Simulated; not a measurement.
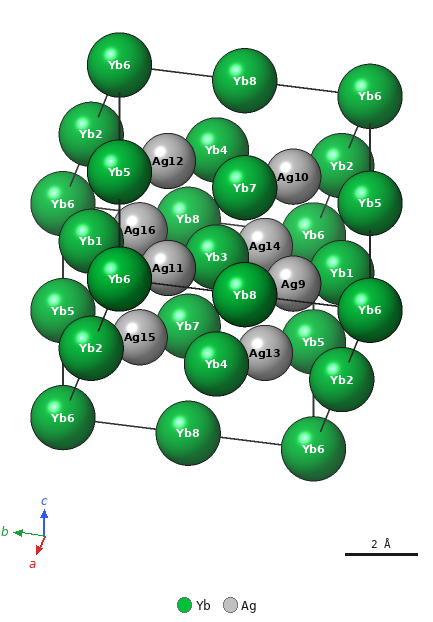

Fig. 1: The input geometry (spheres-only view of the cell of the calculation, seen at an oblique angle; atoms are numbered from 1 in the order of the input).

YbAg: single-point calculation (part 1 of 2)

- system: YbAg (Pm-3m, 16 atoms in the cell)
- method: DFT PBEsol, scalar-relativistic, plane waves, PAW, no spin polarisation

The structure was built on a prototype by a generator; it need not be a known phase. It belongs to a series of runs on one base structure; here: all 8 sites taken by Yb. Figures and captions count atoms from 1; the log counts them from 0 in places.

The input:
```yaml
crystal:
  lattice:
    - [-7.1653065562, 0.0, 0.0]
    - [0.0, 7.1653065562, 0.0]
    - [0.0, 0.0, -7.1653065562]
  atoms:
    - { symbol: Yb, position: [0.5, 0.0, 0.5] }
    - { symbol: Yb, position: [0.5, 0.0, 0.0] }
    - { symbol: Yb, position: [0.5, 0.5, 0.5] }
    - { symbol: Yb, position: [0.5, 0.5, 0.0] }
    - { symbol: Yb, position: [0.0, 0.0, 0.5] }
    - { symbol: Yb, position: [0.0, 0.0, 0.0] }
    - { symbol: Yb, position: [0.0, 0.5, 0.5] }
    - { symbol: Yb, position: [0.0, 0.5, 0.0] }
    - { symbol: Ag, position: [0.25, 0.25, 0.25] }
    - { symbol: Ag, position: [0.25, 0.25, 0.75] }
    - { symbol: Ag, position: [0.25, 0.75, 0.25] }
    - { symbol: Ag, position: [0.25, 0.75, 0.75] }
    - { symbol: Ag, position: [0.75, 0.25, 0.25] }
    - { symbol: Ag, position: [0.75, 0.25, 0.75] }
    - { symbol: Ag, position: [0.75, 0.75, 0.25] }
    - { symbol: Ag, position: [0.75, 0.75, 0.75] }
basis:
  ecutwfc: 420
kpoints:
  mp_grid: { grid: [4, 4, 4] }
hamiltonian:
  xc: pbesol
scf:
  occupations: { method: gaussian, width: 0.05 }
output:
  forces: true
  stress: true
  eigenvalues: true
```

Launched with:
```bash
dft run input.yaml --threads 8 --pin off --max-ram 14336MiB --backend cpu --events-out ev --progress --plain --runs-dir out
```

The program's output:
```
Engine: dft, aarch64-unknown-linux-gnu
Pseudopotentials: kind: paw
Pseudopotential: Yb, paw, valence charge 24, recommended cutoff 420 eV (normal), Yb.paw
Pseudopotential: Ag, paw, valence charge 19, recommended cutoff 420 eV (normal), Ag.paw
Functional definition: PBEsol
  exchange = pbesol_x
  correlation = pbesol_c
Crystal: 16 atoms, lattice volume = 367.878 Å³
Basis set: ecut = 420 eV, 7123 PW (Γ), exchange–correlation on 96×96×96 points (8 copies of the dense FFT grid, shifted against one another)
Bands: 207, of which v1, the nominal top of the filled ones, is band 172 counted from 1 (171 counted from 0)
Symmetry: 384 space group operations
Space group: Pm-3m (ITA 221), of the structure as read, at distance tolerance 7.2e-5 Å
k-points: 10 of 64
Non-local potential: Yb, projectors of the file, l = 0: 3, l = 1: 2, l = 2: 2, l = 3: 3
Non-local potential: Ag, projectors of the file, l = 0: 3, l = 1: 2, l = 2: 2, l = 3: 1
PAW form: soft (Blöchl's): semilocal exchange-correlation on the pseudo side does not see the compensation charge
PAW frozen core: Yb, regenerated for the run's functional, and the local potential with it (the file was generated under x = pbe(κ = 0.804, μ = 0.2195149727645171), c = pbe(β = 0.06672455060314922))
PAW frozen core: Ag, regenerated for the run's functional, and the local potential with it (the file was generated under x = pbe(κ = 0.804, μ = 0.2195149727645171), c = pbe(β = 0.06672455060314922))
PAW one-centre angular grid: Yb, 590 points (default); XC on 64 Gauss nodes
PAW one-centre angular grid: Ag, 590 points (default); XC on 64 Gauss nodes
Initial density: superposition of atomic densities (neutral atoms: chi_scale 0, normalization atom), corrected by the library's trained network
Initial wavefunctions: pseudopotential atomic-orbital guess
Functional: x = pbesol(κ = 0.804, μ = 0.12345679012345678), c = pbesol(β = 0.046)
SCF iter   1: F=—  HF=-169595.194216 eV  |F-HF|=—  |Δ(HF+E_count)|=         —  Δρ=8.87e-3  dr2=3.14e-1  ethr=1.77e-3  ⟨swp⟩=5.0  Hψ=8440  notcnv=0  defer=58
preconditioner: auto → Kerker (q_TF=auto, 2.698 Å⁻¹)  [metal: Δε(μ)=0.009 eV  Ē_g=9.145 eV  σ=0.050 eV  W_gap=0.11  n_scr=122 (ndim 8)  ℏωp=31.5 eV  f_vac=0.000  D(μ)=36.09/eV (n_scr^D=460)]
SCF iter   2: F=—  HF=-169595.140966 eV  |F-HF|=—  |Δ(HF+E_count)|=   5.32e-2  Δρ=3.32e-3  dr2=5.03e-2  ethr=9.14e-5  ⟨swp⟩=2.8  Hψ=4212  notcnv=0  defer=200
SCF iter   3: F=—  HF=-169595.131520 eV  |F-HF|=—  |Δ(HF+E_count)|=   9.45e-3  Δρ=7.71e-4  dr2=3.55e-3  ethr=1.46e-5  ⟨swp⟩=2.0  Hψ=2408  notcnv=0  defer=200
SCF iter   4: F=—  HF=-169595.130832 eV  |F-HF|=—  |Δ(HF+E_count)|=   6.88e-4  Δρ=2.50e-4  dr2=1.92e-4  ethr=1.03e-6  ⟨swp⟩=2.0  Hψ=3483  notcnv=0  defer=200
SCF iter   5: F=—  HF=-169595.130774 eV  |F-HF|=—  |Δ(HF+E_count)|=   5.77e-5  Δρ=1.28e-4  dr2=5.84e-5  ethr=5.59e-8  ⟨swp⟩=2.1  Hψ=3484  notcnv=0  defer=200
SCF iter   6: F=—  HF=-169595.130894 eV  |F-HF|=—  |Δ(HF+E_count)|=   1.20e-4  Δρ=2.38e-5  dr2=1.93e-6  ethr=1.70e-8  ⟨swp⟩=2.0  Hψ=3225  notcnv=0  defer=200
SCF iter   7: F=—  HF=-169595.130897 eV  |F-HF|=—  |Δ(HF+E_count)|=   2.18e-6  Δρ=1.70e-5  dr2=1.36e-6  ethr=5.62e-10  ⟨swp⟩=3.0  Hψ=3603  notcnv=0  defer=200
SCF iter   8: F=—  HF=-169595.130896 eV  |F-HF|=—  |Δ(HF+E_count)|=   6.64e-7  Δρ=5.40e-6  dr2=1.32e-7  ethr=3.95e-10  ⟨swp⟩=2.0  Hψ=2877  notcnv=0  defer=200
SCF iter   9: F=-169595.130896 eV  HF=-169595.130896 eV  |F-HF|=3.49e-9  |Δ(HF+E_count)|=   1.26e-8  Δρ=1.12e-6  dr2=4.37e-9  ethr=2.91e-11  ⟨swp⟩=11.9  Hψ=11143  notcnv=0
SCF 1 converged in 9 iterations: F = -169595.130896 eV  dr2 = 4.37e-9
  greatest PAW one-centre occupation: 1.001 electrons in one spin orbital (limit 2), on the Ag atom at site 15 (counted from 0), in its partial waves of l = 0
```

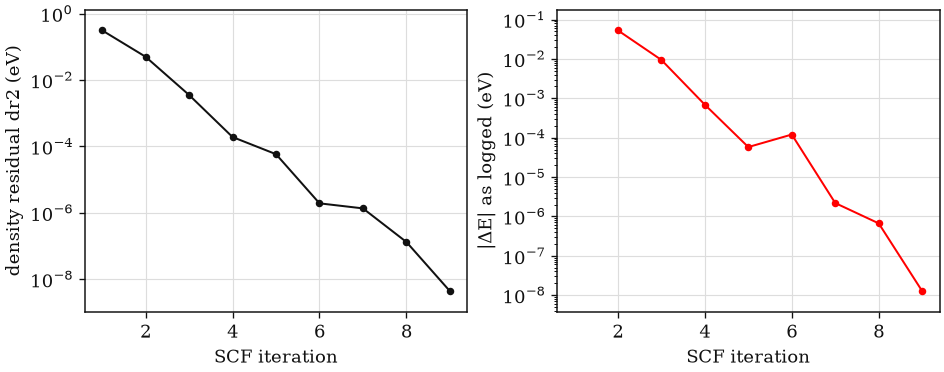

Fig. 2: Convergence of the self-consistent field: density residual dr2 and size of the energy change against the SCF iteration. The residual falls at every step.

```
SCF converged after 9 iterations
Free energy (F): -169595.130896 eV
Harris-Foulkes:  -169595.130896 eV  (|F-HF|=3.49e-9)
Internal energy: -169595.084556 eV  (E = F + TS)
E sigma→0 (E₀):  -169595.107726 eV
Entropy (-TS):   -0.046340 eV (-2.896 meV/atom)
Fermi energy:    14.816573 eV
--- Per-component energies (eV) ---
  E_band       = -1498.903689
  E_kinetic    = 7086.181773
  E_local      = -64049.941583  (includes V_loc(G=0)·N_el)
  E_nonlocal   = 5046.660473
  E_hartree    = 28134.818422
  E_xc         = -2781.259637
  E_vxc        = -3517.115815  (∫ρ·V_xc dr)
  E_paw        = -88543.274098  (= ΣΔE_a)
  E_vpaw       = -2334.320997  (= ΣTr[D̂ρ^β])
  E_aug_tail   = 0.002340  (compensation charges beyond the density's cutoff)
  E_ewald      = -54499.887711
  E_core_change = 11.615465  (= ΣΔE_core)
  E_smearing   = -0.046340  (= −TS)
  E_closure    = -0.000000  (closes the sum)
  Σ components = -169595.130896   (vs F -169595.130896, Δ=0.00e0)
--- Forces (eV/Å), atoms counted from 1 ---
  atom   1  Yb    -0.00000000    -0.00000000    -0.00000000
  atom   2  Yb    -0.00000000    -0.00000000    -0.00000000
  atom   3  Yb    -0.00000000    -0.00000000     0.00000000
  atom   4  Yb    -0.00000000    -0.00000000    -0.00000000
  atom   5  Yb    -0.00000000    -0.00000000     0.00000000
  atom   6  Yb    -0.00000000    -0.00000000     0.00000000
  atom   7  Yb    -0.00000000    -0.00000000     0.00000000
  atom   8  Yb    -0.00000000    -0.00000000     0.00000000
  atom   9  Ag     0.00000000    -0.00000000     0.00000000
  atom  10  Ag     0.00000000     0.00000000    -0.00000000
  atom  11  Ag     0.00000000     0.00000000     0.00000000
  atom  12  Ag    -0.00000000    -0.00000000     0.00000000
  atom  13  Ag    -0.00000000    -0.00000000     0.00000000
  atom  14  Ag     0.00000000     0.00000000    -0.00000000
  atom  15  Ag     0.00000000     0.00000000     0.00000000
  atom  16  Ag    -0.00000000     0.00000000     0.00000000
  max |Σ_I F_I| component: 3.56e-26 eV/Å
--- Stress (GPa, compression-positive) ---
       -0.031843      -0.000000      -0.000000
        0.000000      -0.031843      -0.000000
        0.000000       0.000000      -0.031843
  P = ⅓ Tr σ = -0.0318 GPa (-0.318 kbar)
--- Band table (eV; the first three rows and the last of 10) ---
  k-point 0: bands = ["-77.5118", "-77.5117", "-77.5117", "-77.5117", "-77.5115", "-77.5115", "-77.5115", "-77.5113", "-40.9966", "-40.9966", "-40.9966", "-40.9958", "-40.9958", "-40.9958", "-40.9958", "-40.9958", "-40.9958", "-40.9954", "-40.9954", "-40.9954", "-40.9908", "-40.9908", "-40.9908", "-40.9904", "-40.9904", "-40.9904", "-40.9904", "-40.9904", "-40.9904", "-40.9900", "-40.9900", "-40.9900", "-36.5522", "-36.5423", "-36.5423", "-36.5423", "-36.5341", "-36.5341", "-36.5341", "-36.5252",
      "-9.0735", "-9.0735", "-9.0735", "-9.0284", "-9.0284", "-9.0284", "-9.0284", "-9.0284", "-9.0284", "-9.0039", "-9.0039", "-9.0039", "-8.7946", "-8.7946", "-8.7946", "-8.7747", "-8.7747", "-8.7747", "-8.7747", "-8.7747", "-8.7747", "-8.7473", "-8.7473", "-8.7473", "8.2611", "9.3171", "9.3171", "9.3171", "9.4363", "9.4363", "9.5748", "9.5748", "9.5748", "9.6709", "9.6709", "9.6709", "9.8174", "9.8174", "9.8174", "9.8812",
      "9.8812", "9.8812", "9.9099", "9.9099", "9.9099", "9.9099", "9.9099", "9.9099", "10.0880", "10.0880", "10.0880", "10.0880", "10.0880", "10.0880", "10.2349", "10.2349", "10.2349", "10.2964", "10.2964", "10.2964", "10.6546", "10.6546", "10.6546", "10.6721", "10.6721", "11.6980", "11.6980", "11.6980", "12.5367", "12.5367", "12.5367", "13.0341", "13.0341", "13.0341", "14.1412", "14.1412", "14.1412", "14.3129", "14.3989", "14.3989",
      "14.3989", "14.3989", "14.3989", "14.3989", "14.5045", "14.5045", "14.5045", "14.5065", "14.5065", "14.5065", "14.5103", "14.5103", "14.5103", "14.5103", "14.5103", "14.5103", "14.5174", "14.5174", "14.5174", "14.5205", "14.5205", "14.5205", "14.5218", "14.5218", "14.5218", "14.5234", "14.5234", "14.5234", "14.5491", "14.5491", "14.5491", "14.5491", "14.5491", "14.5491", "14.5560", "14.5704", "14.5704", "14.5704", "14.5815", "14.5815",
      "14.5815", "14.5869", "14.5869", "14.5869", "14.6005", "14.6005", "14.6005", "14.6045", "14.6045", "14.6045", "14.6045", "14.6045", "14.6045", "15.6256", "15.6256", "15.6256", "15.6256", "15.6256", "15.6256", "16.3414", "16.3414", "16.3414", "16.5743", "16.5743", "16.5743", "16.6670", "16.6670", "17.6078", "17.7203", "17.7203", "17.7203", "17.7203", "17.7203", "17.7203", "19.8624", "19.8624", "19.8624", "19.8624", "19.8624", "19.8624",
      "20.9361", "20.9361", "20.9361", "21.1747", "21.1747", "21.1747", "21.2172"]
```

Time and hardware: the PBEsol single point behind this (16 atoms in its input) took 7.6 s on 8 threads of Arm Neoverse V1, with a peak memory of 2.8 GiB. The host was shared, and the program was a development build.
